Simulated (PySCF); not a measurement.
# C3H9BO2Si (SMILES O[SiH](O)BC1CC1): what the fields show

```xyz
16

O     3.0134    0.8632   -0.1958
Si    1.6705   -0.0874   -0.0462
O     1.2746    0.0999    1.5297
B     0.1823    0.3926   -1.2231
C    -1.2893    0.1484   -0.8624
C    -1.7829    0.3697    0.5667
C    -1.6882   -1.0081    0.0503
H     3.4100    0.9943   -1.0499
H     2.1695   -1.4786   -0.2063
H     1.9797    0.1625    2.1696
H     0.4003    0.8380   -2.2917
H    -2.0471    0.3779   -1.6076
H    -2.7557    0.8254    0.6780
H    -1.0556    0.6864    1.2960
H    -2.5932   -1.5399   -0.2036
H    -0.8957   -1.6352    0.4264
```

Geometry: GFN2-xTB.

The calculation used PySCF 2.14.0, PBE0/pcSseg-1, SCF density, gas phase, non-relativistic.

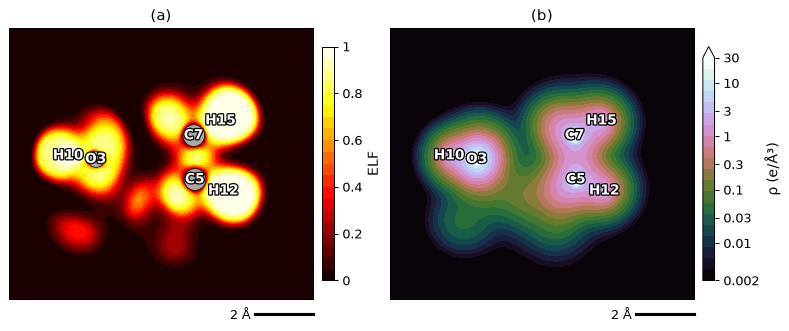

Figure 1. (a) electron localisation function; (b) total electron density on the plane of atoms C5, C7 and H15. Grey discs cover the atomic cores in the ELF map.

Question: What does the map show?

Answer:
- The plane passes through O, C and H nuclei.
- O–H (0.95 Å): the density is about 3.7 e/Å³ at the midpoint; the ELF climbs to about 1 towards the hydrogen, as it does in any bond to H: an ordinary covalent bond to hydrogen.
- C–C (1.53 Å): ρ at the midpoint is about 1.5 e/Å³; the ELF peaks at about 0.85 between the atoms (a shared electron pair).
- C–H (1.09 Å): the density is about 2 e/Å³ at the midpoint; the ELF climbs to about 1 towards the hydrogen; a covalent bond by its length.
- The ELF also peaks beside O3, away from the bonds: lone-pair regions.

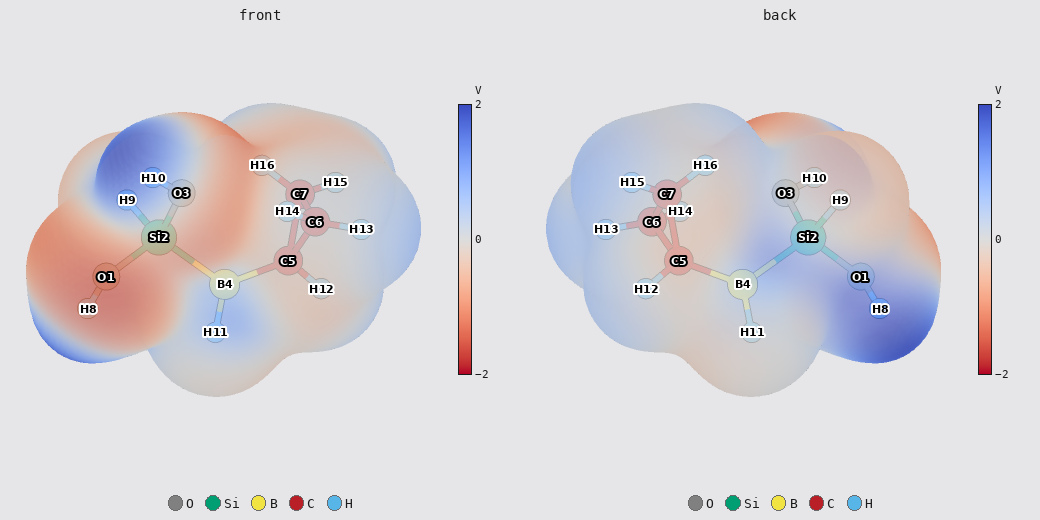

Figure 2. The electrostatic potential painted on the density surface at 0.001 e/bohr³, seen from the front and from behind; red is negative and blue positive.

Question: Which sites attract a positive test charge, and which a negative one?

Answer: A positive charge is drawn to the negative regions and a negative charge to the positive ones. The most negative region (about −1.2 V) lies over O1, the most positive (about +1.9 V) over H8. O1 is a likely acceptor of a hydrogen bond.

Question: How polar is the molecule by this calculation?

Answer: Its dipole moment is 0.82 D.

The PBE0/pcSseg-1 NMR shielding run behind this (16 atoms in its input) took 53 s on one thread of Arm Neoverse N1, with a peak memory of 0.77 GiB. The host was shared with other jobs, which can slow a run.
